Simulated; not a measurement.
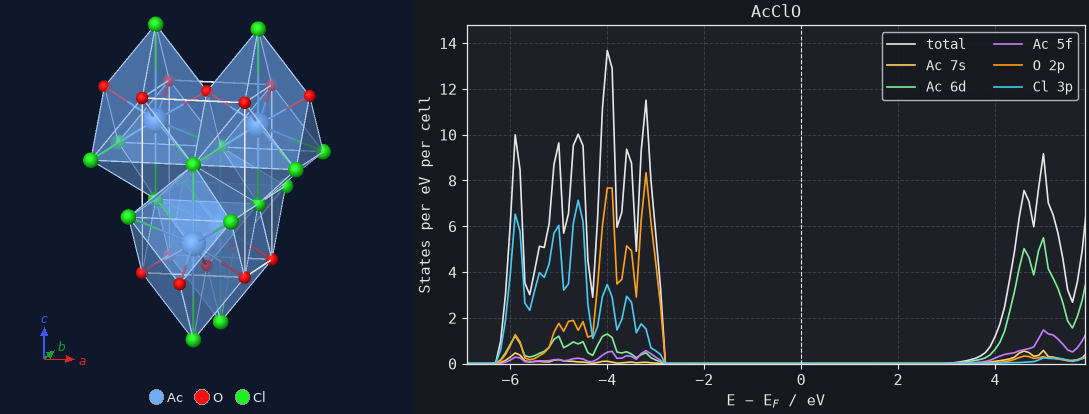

Density of states, beside the structure. Energies are counted from the Fermi level. The partial curves are projected on Löwdin-orthogonalised atomic shells.

Input of the run:

```
crystal:
  lattice:
    - [4.2442141776, 0.0, 0.0]
    - [0.0, 4.2442141776, 0.0]
    - [0.0, 0.0, 7.0993330895]
  atoms:
    - { symbol: Ac, position: [0.5, 0.0, 0.1789298436] }
    - { symbol: Ac, position: [0.0, 0.5, 0.8210701564] }
    - { symbol: O, position: [0.0, 0.0, 0.0] }
    - { symbol: O, position: [0.5, 0.5, 0.0] }
    - { symbol: Cl, position: [0.5, 0.0, 0.6302849976] }
    - { symbol: Cl, position: [0.0, 0.5, 0.3697150024] }
basis:
  ecutwfc: 600
  ecutrho_ratio: 5
kpoints:
  mp_grid: { grid: [4, 4, 2] }
hamiltonian:
  xc: hse06
  dispersion: d3bj
scf:
  occupations: { method: gaussian, width: 0.05 }
  n_extra_bands: 16
output:
  forces: true
  stress: true
  eigenvalues: true
  populations: true
  hubbard: { sites: [{ species: Ac, l: f }] }
  dos: { projected: true, de: 0.02 }
```

Launched with:
```bash
dft run input.yaml --threads 8 --pin off --max-ram 12288MiB --backend cpu --events-out ev --progress --plain --runs-dir out
```

Metal or insulator, going by the density of states?

Answer. There is a gap; over the k points computed it is 5.72 eV.

Which states form the top of the valence band?

Answer. By projected weight, the top eV of the valence band is O 2p (65 %) and Cl 3p (20 %).

The cell is at −7 GPa in this functional. Spin-orbit coupling is left out, which matters for Ac. The k mesh is coarse, so the curve is spiky and fine features aren't converged.

Cost: the run behind this (6 atoms in its input) took 2.2 min (wall time) on 8 threads of Arm Neoverse V1, with a peak memory of 11 GiB. The host was shared with other jobs. The program was a development build.
